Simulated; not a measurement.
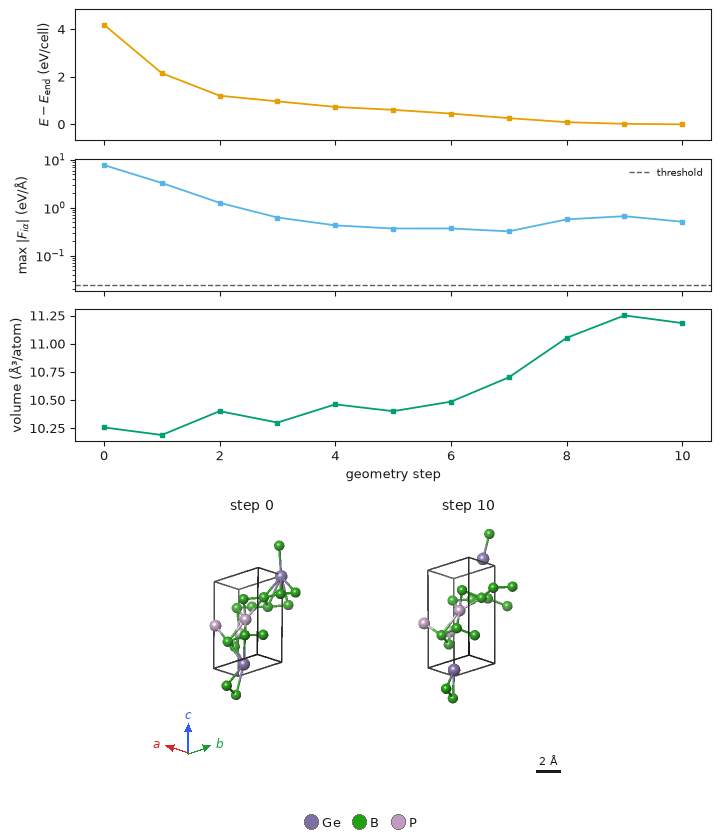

First and last geometry of a relaxation of solid GeB4P (a generated structure, set up in P1) (coarse preliminary run), with the history of the run. Style: ball-and-stick. Shown: the cell of the calculation, from a free direction.

Level of theory: DFT PBE, scalar-relativistic, plane waves, PAW. Settings: plane-wave cutoff 420 eV; k-point mesh 8 × 4 × 4; occupations gaussian; smearing width 0.2 eV; no spin polarisation; cell and atoms relaxed; force threshold 0.025 eV/Å; at most 60 steps.

### Read the history and describe the run.

The run was cut off at its time limit before the relaxation converged, so the last structure is only a point on the way. A Ge atom moves most relative to the cell: 1.13 Å roughly along [3 −1 1]. Largest moves by element: Ge 1.13 Å, B 0.79 Å, P 0.55 Å. The volume changes by +9.0 %, with a 3.033 → 3.173 Å (+4.6 %), b 5.271 → 4.884 Å (−7.3 %), c 7.710 → 8.664 Å (+12.4 %), α 89.0° → 89.6°, β 90.7° → 89.6°, γ 87.4° → 88.5°. Among the contacts that change: B–Ge 2.637 → 4.619 Å, B–Ge 2.557 → 3.799 Å, B–Ge 2.329 → 3.238 Å, B–Ge 2.626 → 3.475 Å. Near contacts open, among them: B–Ge (2.33 → 3.24 Å). Among the angles between lasting bonds that change: B–B–B 131.3° → 97.8°, B–B–P 144.5° → 115.3°, B–B–P 142.7° → 116.0°. The space group stays P1 (No. 1). The energy falls by 4.190 eV per cell of the calculation in 10 geometry steps. Largest force component: 7.8 eV/Å at the start, 0.51 eV/Å at the end. The pressure goes from 6.48 to 0.54 GPa.

```tsv
step	E − E(0), meV/atom	largest force component, eV/Å	pressure, GPa	volume, Å³/atom
0	0.00	7.7927	6.48	10.257
1	-169.89	3.2993	2.43	10.190
2	-248.84	1.2722	0.18	10.402
3	-268.66	0.6285	2.40	10.300
4	-288.17	0.4310	-1.45	10.462
5	-298.36	0.3704	-0.72	10.401
6	-311.58	0.3711	-0.03	10.486
7	-327.49	0.3233	1.08	10.702
8	-341.64	0.5746	1.11	11.052
9	-347.40	0.6694	-0.55	11.252
10	-349.21	0.5127	0.54	11.184
```

Timing: the PBE cell relaxation behind this (12 atoms in its input) was stopped at its time limit after 9.7 min of wall time on one thread of Arm Neoverse V1, with a peak memory of 0.52 GiB. The command was `dft run input.yaml --threads 1 --pin off --max-ram 2560MiB --backend cpu --events-out ev --progress --plain --runs-dir out`. The host was shared, so the time is rough. The program was a development build.
